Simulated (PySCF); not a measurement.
```xyz
13

O     0.1753    2.3180   -0.5826
C    -0.3496    1.2695   -0.3308
O    -1.6960    1.0953   -0.3210
C    -2.0014   -0.2421    0.0085
C    -0.6736   -0.8993    0.2088
C     0.3023   -0.0136    0.0097
Si    2.1766   -0.1248    0.0858
H    -2.6195   -0.2591    0.9140
H    -2.5759   -0.6937   -0.8090
H    -0.5887   -1.9370    0.4724
H     2.4909   -1.5126    0.4386
H     2.6471    0.7917    1.1205
H     2.7082    0.2082   -1.2327
```

Geometry: GFN2-xTB.

Computed with PBE0/def2-SVPD, SCF density, gas phase (PySCF).

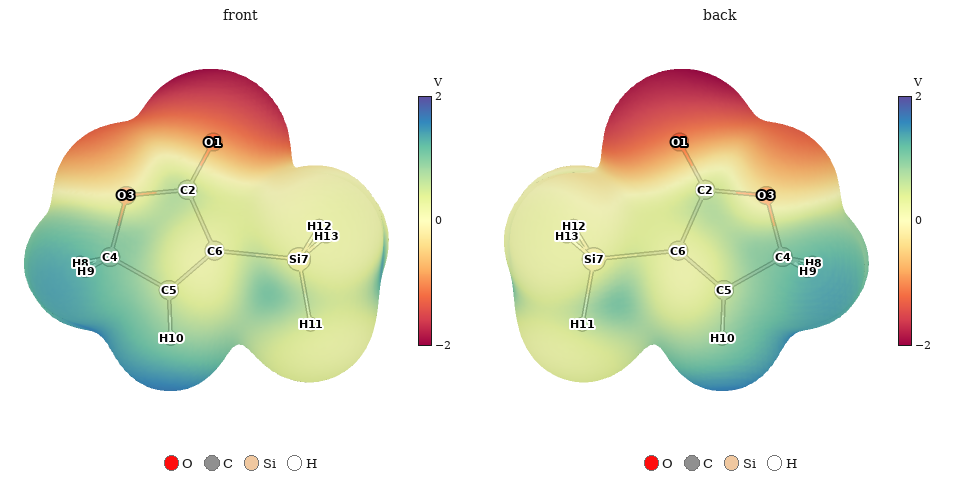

C$_{4}$H$_{6}$O$_{2}$Si (SMILES O=C1OCC=C1[SiH3]). The molecular electrostatic potential painted on the density surface at 0.002 e/bohr³, seen from the front and from behind; red is negative and blue positive.

Q: Which sites attract a positive test charge, and which a negative one?

A: A positive charge is drawn to the negative regions and a negative charge to the positive ones. The most negative region (about −1.9 V) lies over O1, the most positive (about +1.6 V) over C4 and H10. O1 is a likely acceptor of a hydrogen bond.

The TDDFT PBE0/def2-SVPD run behind this (13 atoms in its input) needed 62 s of wall time on one thread of Arm Neoverse N1, with a peak memory of 0.82 GiB. The host was shared with other jobs, which can slow a run.
